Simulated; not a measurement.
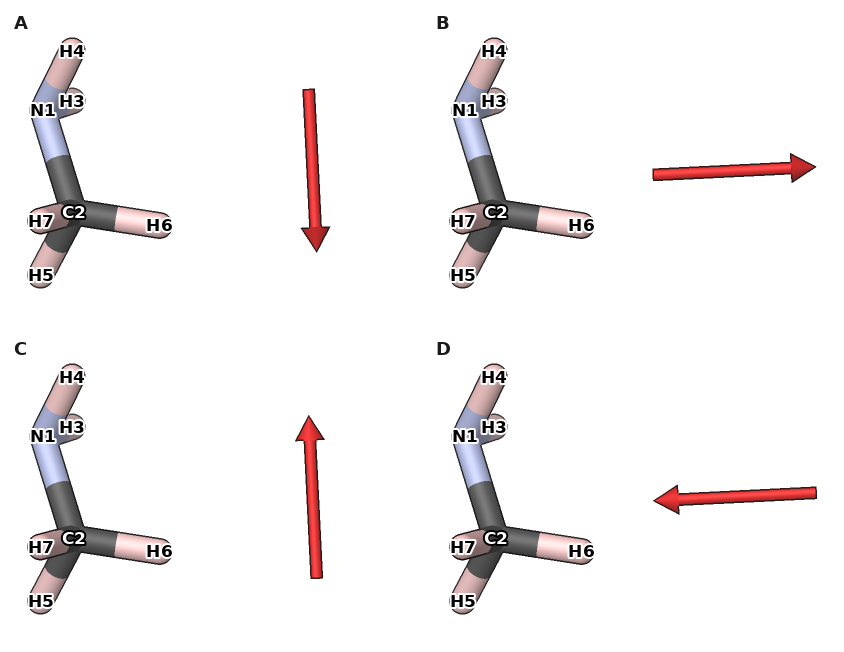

The same molecule four times, each with an arrow. The computed structure is the end point of a PBE0-D4/def2-TZVP optimisation. Method: RKS PBE0-D4/def2-TZVP.

### Which arrow points along the dipole moment, from the negative to the positive end?

B. The dipole moment is 1.35 D; it points from the side of N1, H5, H7 to the side of H6 (the outermost atoms at the two ends).

Run time: the PBE0-D4/def2-TZVP vibrational analysis behind this (7 atoms in its input) took 14 s of wall time on 4 threads of Arm Neoverse V1. The host was shared, and the program was a development build.
